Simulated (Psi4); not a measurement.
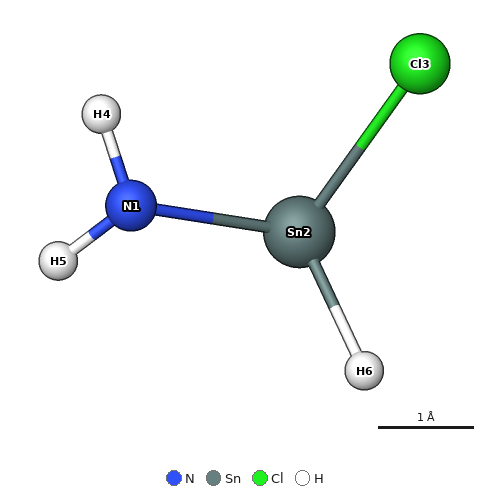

**Figure 1.** The input geometry (ball-and-stick view, seen at a tilt; atoms are numbered from 1 in the order of the input). Sticks mark near contacts.

Single-point calculation of SnNH$_{3}$Cl

The run: single-point calculation of SnNH$_{3}$Cl, multiplicity 2, SMILES [NH2][SnH][Cl]. Method and program: B3LYP/def2-TZVPP, UKS, core potentials def2 (Psi4 1.11).

The geometry comes from this level: PBE0-D4/def2-TZVP.

The input (run.py)
```python
import psi4

psi4.set_memory('1600 MB')
psi4.set_num_threads(1)
psi4.core.set_output_file('run.log', False)

geom = psi4.geometry("""
0 2
N     -0.560800     0.198400    -0.887000
Sn     0.076500    -0.457900     0.930400
Cl     2.396400    -0.597000     0.564900
H     -0.144200    -0.292200    -1.669500
H     -1.565100     0.217700    -1.018700
H     -0.160700     0.866800     2.033800
symmetry c1
""")

psi4.set_options({
    'basis': 'def2-TZVPP',
    'reference': 'uks',
    'scf_type': 'df',
    'guess': 'huckel',
})

energy_value = psi4.energy("b3lyp", molecule=geom)
print('E =', round(energy_value, 9))
for k, v in sorted(psi4.core.scalar_variables().items()):
    print(f'{k:45s} {v:18.10f}')
```

Run as:
```bash
python run.py
```

Output
```
=> Loading Basis Set <=

    Name: DEF2-TZVPP
    Role: ORBITAL
    Keyword: BASIS

    !!!  WARNING: ECP capability is in beta. Please check occupations closely.  !!!

         ---------------------------------------------------------
                                   SCF
                              UKS Reference
                        1 Threads,   1525 MiB Core
         ---------------------------------------------------------

  ==> Geometry <==

    Molecular point group: c1
    Full point group: C1

    Geometry (in Angstrom), charge = 0, multiplicity = 2:

       Center              X                  Y                   Z               Mass
    ------------   -----------------  -----------------  -----------------  -----------------
         N           -1.045008730240     0.618434439622    -1.574797058168    14.003074004430
         SN          -0.407708730240    -0.037865560378     0.242602941832   119.902201630000
         CL           1.912191269760    -0.176965560378    -0.122897058168    34.968852682000
         H           -0.628408730240     0.127834439622    -2.357297058168     1.007825032230
         H           -2.049308730240     0.637734439622    -1.706497058168     1.007825032230
         H           -0.644908730240     1.286834439622     1.346002941832     1.007825032230

  Running in c1 symmetry.

  Rotational constants: A =      0.29093  B =      0.09671  C =      0.07433 [cm^-1]
  Rotational constants: A =   8721.89863  B =   2899.34362  C =   2228.28167 [MHz]
  Nuclear repulsion =  174.918358267021830

  Charge       = 0
  Multiplicity = 2
  Electrons    = 49
  Nalpha       = 25
  Nbeta        = 24

  ==> Algorithm <==

  SCF Algorithm Type is DF.
  DIIS enabled.
  MOM disabled.
  Fractional occupation disabled.
  Guess Type is HUCKEL.
  Energy threshold   = 1.00e-06
  Density threshold  = 1.00e-06
  Integral threshold = 1.00e-12

  ==> Primary Basis <==

  Basis Set: DEF2-TZVPP
    Blend: DEF2-TZVPP
    Number of shells: 59
    Number of basis functions: 165
    Number of Cartesian functions: 188
    Spherical Harmonics?: true
    Max angular momentum: 3

  Core potential: DEF2-TZVPP
    Number of shells: 4
    Number of ECP primitives: 18
    Number of ECP core electrons: 28
    Max angular momentum: 3

  ==> DFT Potential <==

   => LibXC <=

    Version 7.1.2

   => Composite Functional: B3LYP <=

    B3LYP Hyb-GGA Exchange-Correlation Functional

    Deriv               =              1
    GGA                 =           TRUE
    Meta                =          FALSE

    Exchange Hybrid     =           TRUE
    MP2 Hybrid          =          FALSE

   => Exchange Functionals <=

    0.0800   Slater exchange
    0.7200         Becke 88

   => Exact (HF) Exchange <=

    0.2000               HF

   => Correlation Functionals <=

    0.1900   Vosko, Wilk & Nusair (VWN5_RPA)
    0.8100   Lee, Yang & Parr

   => LibXC Density Thresholds  <==

    XC_HYB_GGA_XC_B3LYP:  1.00E-15

   => Molecular Quadrature <=

    Radial Scheme          =       TREUTLER
    Pruning Scheme         =           NONE
    Nuclear Scheme         =       TREUTLER

    Blocking Scheme        =         OCTREE
    BS radius alpha        =              1
    Pruning alpha          =              1
    Radial Points          =             75
    Spherical Points       =            302
    Total Points           =         130632
    Total Blocks           =           1064
    Max Points             =            256
    Max Functions          =            162
    Weights Tolerance      =       1.00E-15

   => Loading Basis Set <=

    Name: (DEF2-TZVPP AUX)
    Role: JKFIT
    Keyword: DF_BASIS_SCF

  ==> Integral Setup <==

  DFHelper Memory: AOs need 0.100 GiB; user supplied 0.673 GiB.
  SCF_SUBTYPE=INCORE selected. In-core MEM_DF algorithm will be used.
  Using in-core AOs.

  ==> MemDFJK: Density-Fitted J/K Matrices <==

    J tasked:                   Yes
    K tasked:                   Yes
    wK tasked:                   No
    Memory [MiB]:               689
    Algorithm:                 Core
    Schwarz Cutoff:           1E-12
    Mask sparsity (%):       5.6860
    Fitting Condition:        1E-10

   => Auxiliary Basis Set <=

  Basis Set: (DEF2-TZVPP AUX)
    Blend: DEF2-UNIVERSAL-JKFIT
    Number of shells: 127
    Number of basis functions: 477
    Number of Cartesian functions: 617
    Spherical Harmonics?: true
    Max angular momentum: 5

  Cached 100.0% of DFT collocation blocks in 0.444 [GiB].

  Minimum eigenvalue in the overlap matrix is 1.1289061439E-03.
  Reciprocal condition number of the overlap matrix is 1.7564905365E-04.
    Using symmetric orthogonalization.

  ==> Pre-Iterations <==

 WARNING: Atomic UHF is not converging! Try casting from a smaller basis or call Rob at CCMST.
   -------------------------------------------------------
    Irrep   Nso     Nmo     Nalpha   Nbeta   Ndocc  Nsocc
   -------------------------------------------------------
     A        165     165      25      24      24       1
   -------------------------------------------------------
    Total     165     165      25      24      24       1
   -------------------------------------------------------

  ==> Iterations <==

                           Total Energy        Delta E     RMS |[F,P]|

   @DF-UKS iter   1:  -730.57655313696227   -7.30577e+02   1.13732e-02 ADIIS/DIIS
   @DF-UKS iter   2:  -730.99293989685987   -4.16387e-01   4.38860e-03 ADIIS/DIIS
   @DF-UKS iter   3:  -730.69753041933416    2.95409e-01   5.98701e-03 ADIIS/DIIS
   @DF-UKS iter   4:  -731.18179386695203   -4.84263e-01   1.54787e-03 ADIIS/DIIS
   @DF-UKS iter   5:  -731.21124372160921   -2.94499e-02   3.14171e-04 ADIIS/DIIS
   @DF-UKS iter   6:  -731.21221239247438   -9.68671e-04   1.34353e-04 ADIIS/DIIS
   @DF-UKS iter   7:  -731.21241721238857   -2.04820e-04   4.19543e-05 DIIS
   @DF-UKS iter   8:  -731.21244276109962   -2.55487e-05   1.54845e-05 DIIS
   @DF-UKS iter   9:  -731.21244709277403   -4.33167e-06   4.84436e-06 DIIS
   @DF-UKS iter  10:  -731.21244751982454   -4.27051e-07   1.32842e-06 DIIS
   @DF-UKS iter  11:  -731.21244755802843   -3.82039e-08   5.00279e-07 DIIS
  Energy and wave function converged.

  ==> Post-Iterations <==

   Electrons on quadrature grid:
      Nalpha   =   24.9999962072 ; deviation = -3.793e-06
      Nbeta    =   23.9999984254 ; deviation = -1.575e-06
      Ntotal   =   48.9999946325 ; deviation = -5.367e-06

   @Spin Contamination Metric:   5.652133584E-03
   @S^2 Expected:                7.500000000E-01
   @S^2 Observed:                7.556521336E-01
   @S   Expected:                5.000000000E-01
   @S   Observed:                5.000000000E-01

    Orbital Energies [Eh]
    ---------------------

    Alpha Occupied:

       1A   -101.495536     2A    -14.326092     3A     -9.428437
       4A     -7.187767     5A     -7.182834     6A     -7.182359
       7A     -5.116568     8A     -3.458900     9A     -3.456932
      10A     -3.453900    11A     -1.046892    12A     -1.042604
      13A     -1.040255    14A     -1.037552    15A     -1.036454
      16A     -0.855431    17A     -0.790061    18A     -0.512336
      19A     -0.497928    20A     -0.380011    21A     -0.357581
      22A     -0.326653    23A     -0.310124    24A     -0.304136
      25A     -0.223505

    Alpha Virtual:

      26A     -0.029997    27A     -0.013126    28A      0.029988
      29A      0.054239    30A      0.074308    31A      0.088214
      32A      0.125389    33A      0.128123    34A      0.166382
      35A      0.182644    36A      0.205466    37A      0.211588
      38A      0.256527    39A      0.295327    40A      0.316435
      41A      0.319266    42A      0.360185    43A      0.372561
      44A      0.384752    45A      0.407374    46A      0.427129
      47A      0.438731    48A      0.463818    49A      0.474871
      50A      0.479410    51A      0.497147    52A      0.511208
      53A      0.544700    54A      0.556187    55A      0.593603
      56A      0.646669    57A      0.671106    58A      0.684699
      59A      0.733051    60A      0.793029    61A      0.822929
      62A      0.832435    63A      0.912729    64A      0.927771
      65A      0.934758    66A      0.961036    67A      0.982001
      68A      0.991274    69A      1.008707    70A      1.036710
      71A      1.039820    72A      1.070403    73A      1.085847
      74A      1.106983    75A      1.130226    76A      1.215249
      77A      1.230851    78A      1.272465    79A      1.444260
      80A      1.499730    81A      1.521737    82A      1.557614
      83A      1.582026    84A      1.656860    85A      1.748220
      86A      1.761893    87A      1.843038    88A      1.866263
      89A      1.881357    90A      2.060365    91A      2.077477
      92A      2.087763    93A      2.100726    94A      2.106612
      95A      2.129114    96A      2.135215    97A      2.149114
      98A      2.178723    99A      2.198482   100A      2.247867
     101A      2.252098   102A      2.270640   103A      2.353527
     104A      2.376182   105A      2.410612   106A      2.428287
     107A      2.492764   108A      2.505630   109A      2.534170
     110A      2.603368   111A      2.681035   112A      2.802589
     113A      2.926501   114A      3.119426   115A      3.165674
     116A      3.208988   117A      3.216442   118A      3.250479
     119A      3.301831   120A      3.344102   121A      3.357055
     122A      3.432236   123A      3.483805   124A      3.560859
     125A      3.593443   126A      3.737512   127A      3.761578
     128A      3.790160   129A      3.807057   130A      3.837753
     131A      3.866921   132A      3.919970   133A      3.948271
     134A      4.064404   135A      4.233456   136A      4.365724
     137A      4.441330   138A      4.455454   139A      4.554502
     140A      4.727107   141A      4.756084   142A      4.948369
     143A      5.385713   144A      5.441794   145A      5.472857
     146A      5.624334   147A      5.674942   148A      5.921154
     149A      6.376199   150A      6.411606   151A      8.056139
     152A      8.063222   153A      8.132741   154A      8.149497
     155A      8.188958   156A     10.707488   157A     10.715080
     158A     10.887193   159A     24.936063   160A     32.210920
     161A     36.317679   162A     36.853198   163A     36.988363
     164A     37.067871   165A    112.871850

    Beta Occupied:

       1A   -101.494780     2A    -14.320619     3A     -9.427761
       4A     -7.186170     5A     -7.181974     6A     -7.181748
       7A     -5.114644     8A     -3.457335     9A     -3.453931
      10A     -3.453364    11A     -1.044458    12A     -1.039927
      13A     -1.036684    14A     -1.035498    15A     -1.033618
      16A     -0.842605    17A     -0.785591    18A     -0.499173
      19A     -0.494522    20A     -0.370182    21A     -0.342976
      22A     -0.316451    23A     -0.306651    24A     -0.280429

    Beta Virtual:

      25A     -0.140117    26A     -0.022023    27A     -0.006421
      28A      0.043506    29A      0.059452    30A      0.077635
      31A      0.091456    32A      0.129332    33A      0.132916
      34A      0.173741    35A      0.191471    36A      0.209470
      37A      0.222474    38A      0.260634    39A      0.302353
      40A      0.321733    41A      0.327773    42A      0.364149
      43A      0.377252    44A      0.388815    45A      0.412777
      46A      0.431046    47A      0.441258    48A      0.468019
      49A      0.479235    50A      0.483393    51A      0.502884
      52A      0.518359    53A      0.549387    54A      0.560786
      55A      0.601404    56A      0.657337    57A      0.679273
      58A      0.694895    59A      0.740730    60A      0.798461
      61A      0.829293    62A      0.842289    63A      0.916893
      64A      0.935906    65A      0.939071    66A      0.969432
      67A      0.985579    68A      1.000407    69A      1.016616
      70A      1.049704    71A      1.054126    72A      1.081291
      73A      1.093704    74A      1.113396    75A      1.139035
      76A      1.222149    77A      1.232701    78A      1.277953
      79A      1.456211    80A      1.505278    81A      1.527326
      82A      1.566360    83A      1.587562    84A      1.664727
      85A      1.749794    86A      1.763992    87A      1.846488
      88A      1.868524    89A      1.884924    90A      2.067187
      91A      2.081463    92A      2.092480    93A      2.102385
      94A      2.109052    95A      2.131942    96A      2.140208
      97A      2.152702    98A      2.184636    99A      2.205378
     100A      2.250485   101A      2.253696   102A      2.276726
     103A      2.358510   104A      2.382571   105A      2.415809
     106A      2.434565   107A      2.499796   108A      2.511099
     109A      2.540180   110A      2.611314   111A      2.699922
     112A      2.807468   113A      2.932829   114A      3.123397
     115A      3.171885   116A      3.215968   117A      3.234449
     118A      3.267860   119A      3.302491   120A      3.345204
     121A      3.374675   122A      3.449830   123A      3.494141
     124A      3.564625   125A      3.598753   126A      3.745412
     127A      3.781621   128A      3.800092   129A      3.813269
     130A      3.862879   131A      3.880621   132A      3.925223
     133A      3.954264   134A      4.073244   135A      4.236869
     136A      4.366704   137A      4.454777   138A      4.478286
     139A      4.564153   140A      4.745322   141A      4.769146
     142A      4.961901   143A      5.389965   144A      5.452799
     145A      5.478031   146A      5.628508   147A      5.685813
     148A      5.922553   149A      6.378970   150A      6.416023
     151A      8.056781   152A      8.063988   153A      8.134130
     154A      8.150296   155A      8.190260   156A     10.709358
     157A     10.715676   158A     10.889259   159A     24.937227
     160A     32.216670   161A     36.317919   162A     36.855075
     163A     36.990418   164A     37.067810   165A    112.860436

    Final Occupation by Irrep:
              A
    DOCC [    24 ]
    SOCC [     1 ]
    NA   [    25 ]
    NB   [    24 ]

  @DF-UKS Final Energy:  -731.21244755802843

   => Energetics <=

    Nuclear Repulsion Energy =            174.9183582670218300
    One-Electron Energy =               -1437.2889760831681087
    Two-Electron Energy =                 575.1616581592177226
    DFT Exchange-Correlation Energy =     -44.0034879010999163
    Empirical Dispersion Energy =           0.0000000000000000
    VV10 Nonlocal Energy =                  0.0000000000000000
    Total Energy =                       -731.2124475580284297

  UHF NO Occupations:
  HONO-2 :   23  A 1.9990402
  HONO-1 :   24  A 1.9984382
  HONO-0 :   25  A 1.0000000
  LUNO+0 :   26  A 0.0015618
  LUNO+1 :   27  A 0.0009598
  LUNO+2 :   28  A 0.0001325
  LUNO+3 :   29  A 0.0000610

Computation Completed

Properties will be evaluated at   0.000000,   0.000000,   0.000000 [a0]

Properties computed using the SCF density matrix

 Multipole Moments:

 ------------------------------------------------------------------------------------
     Multipole            Electronic (a.u.)      Nuclear  (a.u.)        Total (a.u.)
 ------------------------------------------------------------------------------------

 L = 1.  Multiply by 2.5417464519 to convert [e a0] to [Debye]
 Dipole X            :        -25.6275788           24.3774145           -1.2501643
 Dipole Y            :         -5.0939535            4.7998808           -0.2940727
 Dipole Z            :         19.6678440          -19.8295687           -0.1617247
 Magnitude           :                                                    1.2944282

 ------------------------------------------------------------------------------------

	total time  =         10 seconds =       0.17 minutes
```

Standard output
```
E = -731.212447558
CURRENT ENERGY                                   -731.2124475580
CURRENT REFERENCE ENERGY                         -731.2124475580
DD SOLVATION ENERGY                                 0.0000000000
DFT FUNCTIONAL TOTAL ENERGY                      -731.2124475580
DFT TOTAL ENERGY                                 -731.2124475580
DFT VV10 ENERGY                                     0.0000000000
DFT XC ENERGY                                     -44.0034879011
GRID ELECTRONS ALPHA                               24.9999962072
GRID ELECTRONS BETA                                23.9999984254
GRID ELECTRONS TOTAL                               48.9999946325
NUCLEAR REPULSION ENERGY                          174.9183582670
ONE-ELECTRON ENERGY                             -1437.2889760832
PCM POLARIZATION ENERGY                             0.0000000000
PE ENERGY                                           0.0000000000
SCF ITERATION ENERGY                             -731.2124475580
SCF ITERATIONS                                     11.0000000000
SCF TOTAL ENERGY                                 -731.2124475580
TWO-ELECTRON ENERGY                               575.1616581592
XC GRID RADIAL POINTS                              75.0000000000
XC GRID SPHERICAL POINTS                          302.0000000000
XC GRID TOTAL POINTS                           130632.0000000000
```

Key numbers

| quantity | value |
| --- | --- |
| outcome | converged |
| total energy | −731.212448 hartree |
| basis functions | 165 |
| ⟨S²⟩ | 0.756 |
| dipole moment | 3.29 D |
| hardware | 1 thread of Intel Xeon (Granite Rapids), 128 GiB of memory available, shared host |
| wall time | 12 s |
| peak memory | 0.76 GiB |
